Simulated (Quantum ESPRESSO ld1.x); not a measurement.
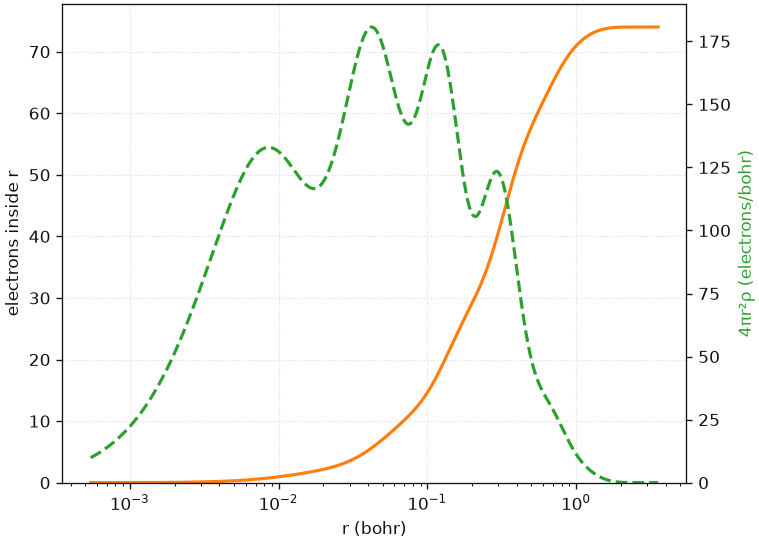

The U¹⁸⁺ ion; electrons: [Xe] 4f14 5d4 6s2. Theory: scalar-relativistic Kohn-Sham, LDA (Slater exchange, Perdew-Zunger correlation), spin-unpolarised, spherical densities, point nucleus (computed with Quantum ESPRESSO ld1.x 7.5).

The plot shows the number of electrons inside radius r (solid) and the radial density 4πr²ρ (dashed).

Question: What does the plot show?

Answer: The count levels off at 74 electrons. Half of them lie within 0.271 bohr, 90 % within 0.755 bohr and 99 % within 1.36 bohr. The radial density has minima at 0.0173, 0.0747 and 0.210 bohr, where the count stands at 1.8, 10.8 and 30.2; these part the shells that the density resolves.

Cost: the calculation behind this needed 0.76 s (wall time) on one thread (processor not recorded).
